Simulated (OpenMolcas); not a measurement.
# CH$_{5}$Ge: single-point calculation (part 1 of 2)

System: CH$_{5}$Ge, multiplicity 4, SMILES [CH3][GeH2].
Method: HF/3-21G, UHF (OpenMolcas 26.06).

The geometry is that of the parent species in another charge or spin state. The geometry comes from this level: PBE0-D4/def2-TZVP.

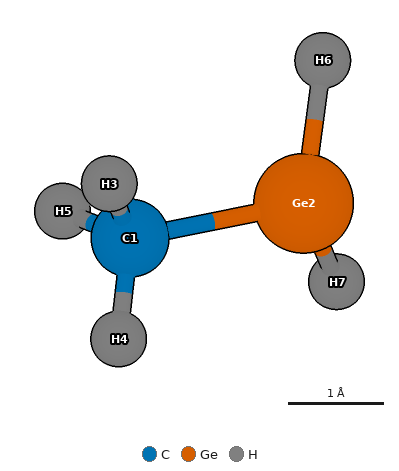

The input geometry (ball-and-stick view, seen at a tilt; atoms are numbered from 1 in the order of the input). Sticks mark near contacts. Bond lengths as drawn: C–Ge 1.96 Å, C–H 1.09 Å and Ge–H 1.55 Å.

**Summary**

| quantity | value |
| --- | --- |
| outcome | converged |
| total energy | −2105.525767 hartree |
| basis functions | 41 |
| ⟨S²⟩ | 3.777 |
| dipole moment | 1.73 debye |
| hardware | 1 thread of Intel Xeon (Granite Rapids), 64 GiB of memory available, shared host |
| wall time | 1.9 s |
| peak memory | 0.38 GiB |

Further notes kept with the run: the Hartree-Fock reference is not the lowest state of its kind.

**The input**
```
>>> EXPORT MOLCAS_PRINT=2
&GATEWAY
BASLIB
$CurrDir
COORD
geom.xyz
BASIS
3-21G
GROUP
NoSym
&SEWARD
&SCF
UHF
SPIN
4
THRESHOLDS
1e-10 1e-07 1e-07 1e-05
PRORBITALS
1 1
```

**File geom.xyz**
```
7

C     -0.247600    -0.809300    -0.206400
Ge     0.396000     0.824800     0.663000
H     -1.153200    -1.166400     0.283800
H      0.513100    -1.588100    -0.157000
H     -0.473200    -0.603400    -1.255600
H     -0.673100     1.940800     0.621200
H      1.699200     1.333700     0.005300
```

Launch command:
```bash
export MOLCAS_MEM=1860
pymolcas run.inp > run.log
```

**What the program printed**
```
--- Start Module: gateway ---

                                              &GATEWAY

                       available to each process: 1.9 GB of memory, 1 thread

 Basis Set     1 Label: C.3-21G
 Basis set is read from library:.
 basistype.tbl is not found

 Basis Set     2 Label: GE.3-21G
 Basis set is read from library:.
 basistype.tbl is not found

 Basis Set     3 Label: H.3-21G
 Basis set is read from library:.
 basistype.tbl is not found

++    Symmetry information:
      ---------------------

                    Character Table for C1

                             E
                    a        1  x, y, xy, Rz, z, xz, Ry, yz, Rx, I
--

++    Basis set information:
      ----------------------

      Basis set label: C.3-21G.........

      Electronic valence basis set:
      ------------------
      Associated Effective Charge   6.000000 au
      Associated Actual Charge      6.000000 au
      Nuclear Model: Point charge

      Shell  nPrim  nBasis  Cartesian Spherical Contaminant
         s       6       3        X
         p       3       2        X

      Basis set label: GE.3-21G.........

      Electronic valence basis set:
      ------------------
      Associated Effective Charge  32.000000 au
      Associated Actual Charge     32.000000 au
      Nuclear Model: Point charge

      Shell  nPrim  nBasis  Cartesian Spherical Contaminant
         s      12       5        X
         p       9       4        X
         d       3       1                 X

      Basis set label: H.3-21G.........

      Electronic valence basis set:
      ------------------
      Associated Effective Charge   1.000000 au
      Associated Actual Charge      1.000000 au
      Nuclear Model: Point charge

      Shell  nPrim  nBasis  Cartesian Spherical Contaminant
         s       3       2        X
--

++    Molecular structure info:
      -------------------------

                    ************************************************
                    **** Cartesian Coordinates / bohr, angstrom ****
                    ************************************************

     Center  Label                x              y              z                     x              y              z
        1      C1              -0.467896      -1.529355      -0.390039             -0.247600      -0.809300      -0.206400
        2      GE2              0.748332       1.558646       1.252888              0.396000       0.824800       0.663000
        3      H3              -2.179232      -2.204177       0.536304             -1.153200      -1.166400       0.283800
        4      H4               0.969618      -3.001074      -0.296687              0.513100      -1.588100      -0.157000
        5      H5              -0.894218      -1.140261      -2.372740             -0.473200      -0.603400      -1.255600
        6      H6              -1.271975       3.667580       1.173898             -0.673100       1.940800       0.621200
        7      H7               3.211023       2.520328       0.010016              1.699200       1.333700       0.005300

                    ***************************************
                    *    InterNuclear Distances / bohr    *
                    ***************************************

               1 C1            2 GE2           3 H3            4 H4            5 H5            6 H6
    1 C1       0.000000
    2 GE2      3.703265        0.000000
    3 H3       2.059652        4.821095        0.000000
    4 H4       2.059398        4.820913        3.353234        0.000000
    5 H5       2.065005        4.809080        3.353463        3.353582        0.000000
    6 H6       5.486400        2.921555        5.975548        7.187372        5.986374        0.000000
    7 H7       5.485838        2.921372        7.186986        5.966895        5.994200        4.771590

               7 H7
    7 H7       0.000000

                    *******************************************
                    *    InterNuclear Distances / angstrom    *
                    *******************************************

               1 C1            2 GE2           3 H3            4 H4            5 H5            6 H6
    1 C1       0.000000
    2 GE2      1.959684        0.000000
    3 H3       1.089921        2.551214        0.000000
    4 H4       1.089786        2.551117        1.774455        0.000000
    5 H5       1.092754        2.544856        1.774576        1.774639        0.000000
    6 H6       2.903278        1.546020        3.162124        3.803393        3.167853        0.000000
    7 H7       2.902981        1.545923        3.803189        3.157545        3.171994        2.525017

               7 H7
    7 H7       0.000000

                    **************************************
                    *    Valence Bond Angles / degree    *
                    **************************************
                          Atom centers                 Phi
                      3 H3       1 C1       4 H4       108.99
                      3 H3       1 C1       5 H5       108.79
                      4 H4       1 C1       5 H5       108.80
                      6 H6       2 GE2      7 H7       109.50
--

            Nuclear Potential Energy            106.65304436 au

--- Stop Module: gateway /rc=_RC_ALL_IS_WELL_ ---

--- Start Module: seward ---

                                              &SEWARD

                       available to each process: 1.9 GB of memory, 1 thread

               SEWARD will generate:
                  Multipole Moment integrals up to order  2
                  Kinetic Energy integrals
                  Nuclear Attraction integrals (point charge)
                  One-Electron Hamiltonian integrals
                  Velocity integrals
                  Orbital angular momentum around (  0.5446   1.0632   0.9562 )
                  Velocity quadrupole around (  0.5446   1.0632   0.9562 )
                  Two-Electron Repulsion integrals

                   Integrals are discarded if absolute value <: 1.00E-14
                   Integral cutoff threshold is set to       <: 1.00E-16

            Nuclear Potential Energy            106.65304436 au

      Basis set specifications :
      Symmetry species         a
      Basis functions           41

--- Stop Module: seward /rc=_RC_ALL_IS_WELL_ ---

--- Start Module: scf ---

                                                &SCF

                       available to each process: 1.9 GB of memory, 1 thread

++    Input section:
      --------------

      Header of the integral files:

      Cartesian coordinates in angstrom:
      -----------------------------------------------------
      No.  Label        X            Y            Z
      -----------------------------------------------------
       1   C1        -0.24760000  -0.80930000  -0.20640000
       2   GE2        0.39600000   0.82480000   0.66300000
       3   H3        -1.15320000  -1.16640000   0.28380000
       4   H4         0.51310000  -1.58810000  -0.15700000
       5   H5        -0.47320000  -0.60340000  -1.25560000
       6   H6        -0.67310000   1.94080000   0.62120000
       7   H7         1.69920000   1.33370000   0.00530000
      -----------------------------------------------------
      Nuclear repulsion energy =  106.65304436
--

++    Orbital specifications:
      -----------------------

      Symmetry species               1
                                     a
      Frozen orbitals                0
      Start temperature = 0.500
      End temperature   = 0.010
      Temperature Factor= 0.460
      Deleted orbitals               0
      Total number of orbitals      41
      Number of basis functions     41
--

      Molecular charge                           0.000

++    Optimization specifications:
      ----------------------------

      SCF Algorithm: Conventional USCF
      D(i)-D(i-1) density differences are used
      Number of density matrices in core                 5
      Maximum number of NDDO SCF iterations            400
      Maximum number of HF SCF iterations              400
      Threshold for SCF energy change             1.00E-10
      Threshold for density matrix                1.00E-07
      Threshold for Fock matrix                   1.00E-07
      Threshold for linear dependence             1.00E-09
      Threshold at which DIIS is turned on        1.50E-01
      Maximum depth in the DIIS procedure                5
      Maximum depth in the BFGS Hessian update          30
      Threshold at which QNR/C2DIIS is turned on  7.50E-02
      Threshold for Norm(delta) (QNR/C2DIIS)      1.00E-05
      All orbitals punched on: UHFORB
--

      Input vectors read from INPORB
      Orbital file label: *Guess orbitals

++ Convergence information
                               UHF SCF        iterations: Energy and convergence statistics

Iter     Tot. SCF        One-elec.       Two-elec.     Energy      Max Dij or  Max Fij      DNorm      TNorm      AccCon     Time
         Energy          Energy          Energy        Change      Delta Norm                                                in Sec.

 The total and one-electron energies are shifted by a value of      2000. a.u.

   1  -100.251077328 -1119.879877113   912.975755425   0.00E+00    1.91E-01*   3.58E+00*    1.10E+01   2.58E+02   None         0.
   2  -102.638368476 -1155.974827258   946.683414422  -2.39E+00*   3.95E-01*   4.31E-01*    5.98E+00   2.63E+02   EDIIS        0.
   3  -103.489929396 -1141.761487596   931.618513840  -8.52E-01*   2.63E-01*   3.51E-01*    7.09E+00   2.61E+02   EDIIS        0.
   4  -104.919416271 -1150.808425604   939.235964973  -1.43E+00*   2.65E-01*   3.17E-01*    7.07E+00   2.62E+02   EDIIS        0.
   5  -105.174750169 -1147.619363020   935.791568491  -2.55E-01*   2.11E-01*   1.93E-01*    7.03E+00   2.61E+02   EDIIS        0.
   6  -105.456952741 -1148.143910688   936.033913587  -2.82E-01*   1.48E-01*   4.83E-02*    4.87E+00   2.61E+02   EDIIS        0.
   7  -105.504141688 -1148.930817413   936.773631365  -4.72E-02*   1.55E-01*   5.65E-02*    1.21E+00   2.61E+02   EDIIS        0.
   8  -105.512631508 -1148.430702960   936.265027092  -8.49E-03*   7.21E-02*   2.36E-02*    1.21E+00   2.61E+02   EDIIS        0.

       Fermi aufbau procedure completed!
      nOcc(alpha)=   23
      nOcc(beta) =   20
```
